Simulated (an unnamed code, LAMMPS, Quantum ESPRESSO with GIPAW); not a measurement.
# What 43Ca and 17O NMR sees in a model silicate glass

The model is a silicate glass of 31 atoms, Si9Ca2O20, relaxed by DFT.

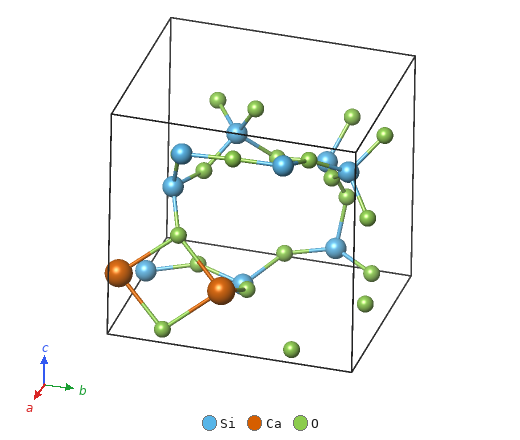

The relaxed model (silicon blue, calcium orange, oxygen green). Bonds to atoms that aren't drawn are left out.

| atom | surroundings | further | mean bond (Å) | bridge angle (°) |
| --- | --- | --- | --- | --- |
| Ca10 | Ca[6] | - | 2.491 | - |
| Ca11 | Ca[6] | - | 2.555 | - |
| O12 | bridging Si-O-Si | - | 1.626 | 151 |
| O13 | bridging Si-O-Si | - | 1.647 | 128 |
| O14 | bridging Si-O-Si | - | 1.634 | 143 |
| O15 | bridging Si-O-Si | - | 1.637 | 139 |
| O16 | bridging Si-O-Si | - | 1.643 | 131 |
| O17 | bridging Si-O-Si | - | 1.645 | 156 |
| O18 | bridging Si-O-Si | near 1 Ca | 1.630 | 174 |
| O19 | bridging Si-O-Si | near 1 Ca | 1.650 | 123 |
| O20 | bridging Si-O-Si | - | 1.629 | 141 |
| O21 | bridging Si-O-Si | near 1 Ca | 1.666 | 145 |
| O22 | non-bridging Si-O | near 1 Ca | 1.572 | - |
| O23 | bridging Si-O-Si | - | 1.654 | 145 |
| O24 | bridging Si-O-Si | - | 1.630 | 152 |
| O25 | non-bridging Si-O | near 1 Ca | 1.567 | - |
| O26 | non-bridging Si-O | near 2 Ca | 1.600 | - |
| O27 | bridging Si-O-Si | - | 1.641 | 139 |
| O28 | bridging Si-O-Si | - | 1.642 | 139 |
| O29 | non-bridging Si-O | near 2 Ca | 1.599 | - |
| O30 | bridging Si-O-Si | near 1 Ca | 1.674 | 132 |
| O31 | bridging Si-O-Si | near 2 Ca | 1.677 | 131 |

Q: Estimate the NMR parameters of these atoms (PBE; GIPAW shieldings, PAW field gradients).

σ_iso holds no macroscopic shape term. C_Q is for 43Ca and 17O.

| atom | σ_iso (ppm) | span (ppm) | C_Q (MHz) | η_Q |
| --- | --- | --- | --- | --- |
| Ca10 | 1089 | 80 | 2.40 | 0.48 |
| Ca11 | 1108 | 63 | -2.45 | 0.92 |
| O12 | 210.2 | 77.4 | -6.70 | 0.09 |
| O13 | 196.0 | 64.7 | -5.86 | 0.42 |
| O14 | 208.7 | 77.9 | -6.24 | 0.15 |
| O15 | 202.3 | 76.0 | -6.11 | 0.19 |
| O16 | 195.8 | 68.7 | -5.34 | 0.53 |
| O17 | 193.9 | 104.8 | -6.39 | 0.40 |
| O18 | 197.5 | 75.5 | -6.42 | 0.14 |
| O19 | 196.5 | 62.2 | -5.11 | 0.72 |
| O20 | 197.3 | 78.1 | -5.77 | 0.15 |
| O21 | 187.5 | 86.8 | -6.13 | 0.51 |
| O22 | 123.9 | 216.2 | -3.44 | 0.04 |
| O23 | 200.9 | 74.1 | -6.83 | 0.30 |
| O24 | 212.5 | 87.4 | -6.61 | 0.08 |
| O25 | 110.6 | 225.3 | -3.11 | 0.10 |
| O26 | 114.3 | 129.4 | -3.39 | 0.39 |
| O27 | 193.9 | 71.7 | -6.10 | 0.20 |
| O28 | 190.3 | 66.2 | -5.82 | 0.27 |
| O29 | 102.3 | 87.4 | -3.52 | 0.44 |
| O30 | 190.6 | 64.8 | -5.38 | 0.50 |
| O31 | 182.2 | 44.3 | -5.65 | 0.36 |

Non-bridging oxygens have smaller couplings than bridging ones (mean P_Q 3.4 against 6.2 MHz), as their bonds to the modifiers are more ionic. Over the 16 sites of class bridging Si-O-Si, σ_iso falls with the mean bond length, by 3.9 ppm for each 0.01 Å (correlation -0.75). A cell this small, quenched at 20 K/ps, samples local units but gives no reliable shares of them. Strain and the lack of motion tend to raise the couplings of tetrahedral and modifier sites above measured ones. In tests on four oxide crystals this set-up gave field gradients 4 to 9 % above those of a second PAW code at oxygen, and 6 % below at Al in corundum. Semilocal functionals place the empty d states of Ca too low, which deshields neighbouring O and F too much. The k mesh (2×2×2, shifted) is coarse and was not converged for this cell.

Source: calculation with the unnamed code and Quantum ESPRESSO with GIPAW.

Wall times in the study that this comes from, which may hold more runs than are used here (PBE, Ca2Si9O20, 31 atoms, k-mesh 2×2×2), on shared hosts:

| program | run | cutoff | hardware | wall time |
| --- | --- | --- | --- | --- |
| unnamed code | SCF and fields at the nuclei | 420 eV | 8 threads of Arm Neoverse V2 | 6.3 s |

Each time is that of one step. Some steps read the files of earlier runs, which need not all be listed here.

[Hosts, paths, dates, database ids (printed as entryN), source tags and the programs' standing remarks are cut or masked in the printed files.]

[Where a shifted k mesh is named, it is that of the shielding runs; field gradients and relaxations by the unnamed code can have run on the unshifted mesh.]

[This study's Quantum ESPRESSO runs used a patched development version (8.0dev).]
